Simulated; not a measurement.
**C₆H₅MoN₃O₂ (MoCp(NO)2(CN)) (triplet): density, localisation and related maps**

The calculation's input:

```
crystal:
  periodic: [false, false, false]
  atoms:
    - {symbol: Mo, position_ang: [0.023813, 0.045024, -0.771271]}
    - {symbol: C, position_ang: [0.851823, -0.867044, 1.272755]}
    - {symbol: C, position_ang: [-0.565375, -1.070634, 1.243629]}
    - {symbol: C, position_ang: [-1.196533, 0.214521, 1.272940]}
    - {symbol: C, position_ang: [-0.165874, 1.213365, 1.297869]}
    - {symbol: C, position_ang: [1.095442, 0.547431, 1.297831]}
    - {symbol: H, position_ang: [1.617157, -1.653076, 1.257605]}
    - {symbol: H, position_ang: [-1.077193, -2.039866, 1.206828]}
    - {symbol: H, position_ang: [-2.277268, 0.403198, 1.257779]}
    - {symbol: H, position_ang: [-0.322691, 2.299039, 1.315433]}
    - {symbol: H, position_ang: [2.080407, 1.030244, 1.315460]}
    - {symbol: N, position_ang: [1.624055, 0.092103, -1.724415]}
    - {symbol: O, position_ang: [2.694137, 0.127742, -2.235906]}
    - {symbol: N, position_ang: [-0.832284, 1.397378, -1.725107]}
    - {symbol: O, position_ang: [-1.401289, 2.304099, -2.237035]}
    - {symbol: C, position_ang: [-0.820378, -1.544193, -1.778611]}
    - {symbol: N, position_ang: [-1.327939, -2.499332, -2.265793]}
basis:
  gaussian: {orbitals: def2-TZVP, fitting: {mean_field: def2-universal-jkfit}, initial_orbitals: start.molden}
magnetization: {spin_polarized: true, initial_magnetization: 2}
hamiltonian: {xc: pbe0, dispersion: d4}
scf: {omitted_lower_state_checks: [starts]}
output: {orbitals: {seedname: orbitals}}
```

Command:

```sh
dft run in.yaml --threads 2 --pin off --events-out ev --progress --plain --max-ram 22528MiB --backend cuda --devices 0, --max-vram 18GiB
```

Geometry: PBE-D4/def2-SVP; ⟨S²⟩ = 2.15, above the pure value of 2.00; core potentials replace the inner electrons of Mo.

Theory: UKS PBE0-D4/def2-TZVP.

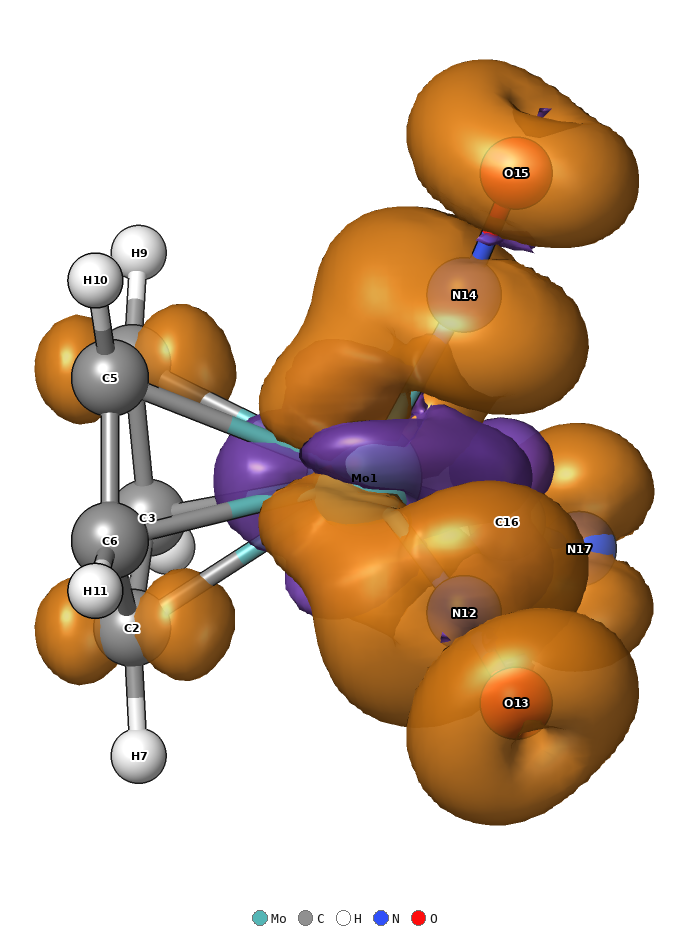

Figure 1. Isosurfaces of the spin density (α minus β) at +0.02 (orange) and −0.02 e/Å³ (purple), seen from one side.

Q: Where is the unpaired spin?

A: The unpaired spin (2 electrons) lies mostly on N14 (about 0.5), N12 (about 0.5), O15 (about 0.4), O13 (about 0.4) and N17 (about 0.1), in electrons by Hirshfeld's partition.

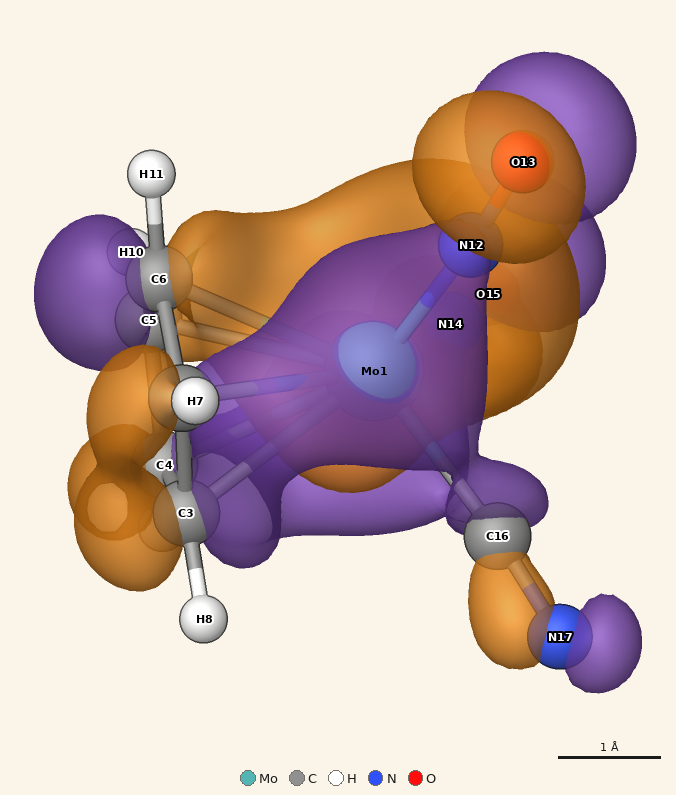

Figure 2. The HOMO−1 (β) at ±0.06 Å⁻³ᐟ² (orange and purple are the two phases), seen at a tilt.

Q: What is the character of this orbital?

A: By Hirshfeld shares it lies mainly on Mo1 (about 40 %), O15 (about 10 %), O13 (about 10 %), N12 (about 10 %) and N14 (about 10 %). Its energy is −7.34 eV.

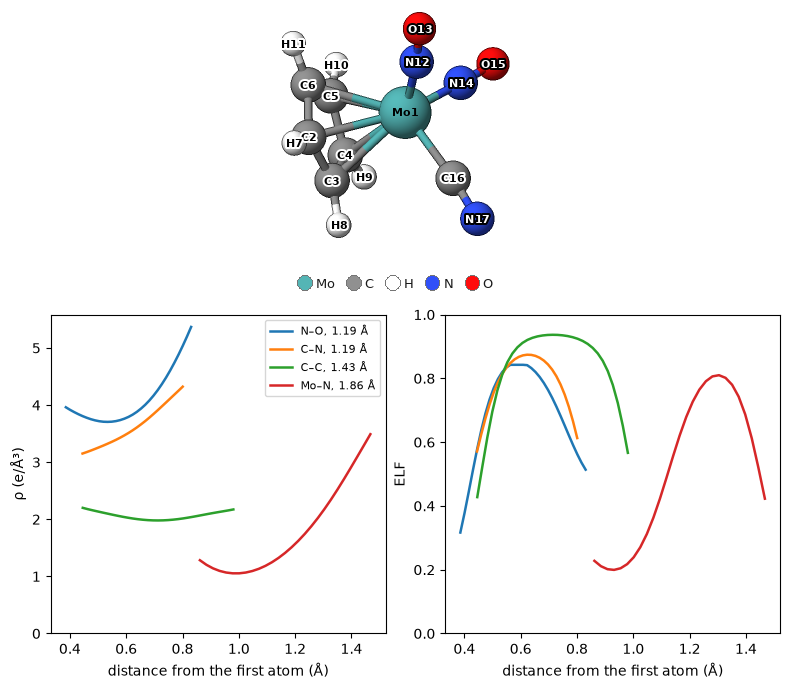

Figure 3. Electron density and ELF along straight lines between neighbouring atoms. The curves leave out the atomic cores. The structure is drawn too.

Q: Compare the contacts.

A: N–O (1.19 Å): the density is about 3.8 e/Å³ at the midpoint; the ELF peaks at about 0.85 between the atoms (a covalent bond).
C–N (1.19 Å): ρ is about 3.5 e/Å³ halfway; the ELF peaks at about 0.85 between the atoms; a multiple bond.
C–C (1.43 Å): ρ is about 2 e/Å³ halfway; the ELF peaks at about 0.95 between the atoms (a covalent bond).
Mo–N (1.86 Å): the density is about 1.1 e/Å³ at the midpoint; the ELF peaks at about 0.80 in the valence shell of N, 0.6 Å from its nucleus, and drops to about 0.20 between the two atoms.

Time and hardware: the PBE0-D4/def2-TZVP single point behind this (17 atoms in its input) needed 11 s (wall time) on one NVIDIA H100 GPU, with 2 threads of AMD EPYC 7R13. The host and GPU were shared with other jobs. The program was a development build.
